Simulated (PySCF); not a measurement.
# C₄H₈BNO (SMILES [BH3-][N+]#CCC(C)=O): what the fields show

Input file:

```
{"job": {"kind": "nmr", "xc": "PBE0", "basis": "pcSseg-1"}, "charge": 0, "multiplicity": 1}
B      2.564064     0.154701     1.190236
N      1.433185    -0.339305     0.409131
C      0.533555    -0.709842    -0.207347
C     -0.617025    -1.134874    -0.945646
C     -1.879575    -0.299897    -0.652480
C     -1.619047     1.127926    -0.285101
O     -2.967198    -0.794546    -0.743989
H      3.112397     0.951125     0.492446
H      3.239990    -0.795671     1.431723
H      2.083734     0.642016     2.167821
H     -0.835009    -2.186985    -0.738603
H     -0.417702    -1.039644    -2.019579
H     -2.549513     1.689422    -0.277311
H     -0.912147     1.580617    -0.976859
H     -1.174123     1.162946     0.709163
```

Run with:

```sh
OMP_NUM_THREADS=1 python probes_run.py task.json out
```

Geometry: GFN2-xTB.

Computed with PySCF 2.14.0, PBE0/pcSseg-1, SCF density, gas phase, non-relativistic.

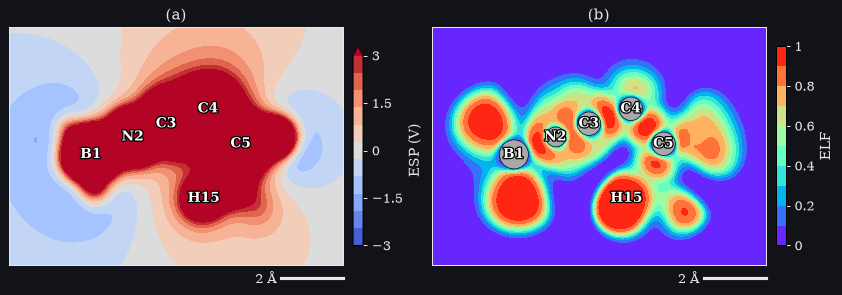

Figure 1. (a) molecular electrostatic potential; (b) electron localisation function on the plane of atoms C3, C4 and C5. Grey discs cover the atomic cores in the ELF map.

Q: Describe what can be read from this map.

A:
- Atoms in the plane: B, N, C and H.
- C–N (1.15 Å): the ELF peaks at about 0.85 between the atoms (a multiple bond).
- C–C (1.43 Å): the ELF peaks at about 0.95 between the atoms (localised, covalent bonding).
- B–N (1.46 Å): the ELF peaks at about 0.95 between the atoms; a shared but strongly polarised pair.
- C–C (1.54 Å): the ELF peaks at about 0.95 between the atoms, as expected for a shared electron pair.
- The ELF also peaks beside O7, away from the bonds: lone-pair regions.
- In this plane, outside the dense part of the molecule, the potential is most negative (−1.4 V) near H9, which lies off the plane.

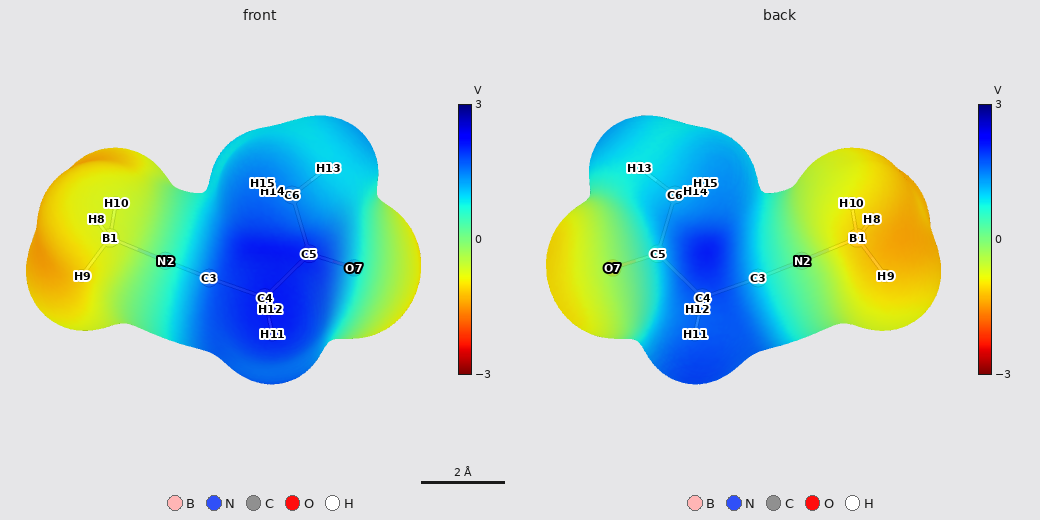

Figure 2. The molecular electrostatic potential painted on the density surface at 0.002 e/bohr³, seen from the front and from behind; the colour scale runs from red (negative) to blue (positive).

Q: Which sites attract a positive test charge, and which a negative one?

A: A positive charge is drawn to the negative regions and a negative charge to the positive ones. The most negative region (about −1.4 V) lies over H9, the most positive (about +2.2 V) over C4, C5 and H12.

Q: How polar is the molecule by this calculation?

A: Its dipole moment is 4.55 D.

Timing: the PBE0/pcSseg-1 NMR shielding run behind this (15 atoms in its input) needed 46 s of wall time on one thread of Arm Neoverse N1, with a peak memory of 0.74 GiB. The host was shared with other jobs.
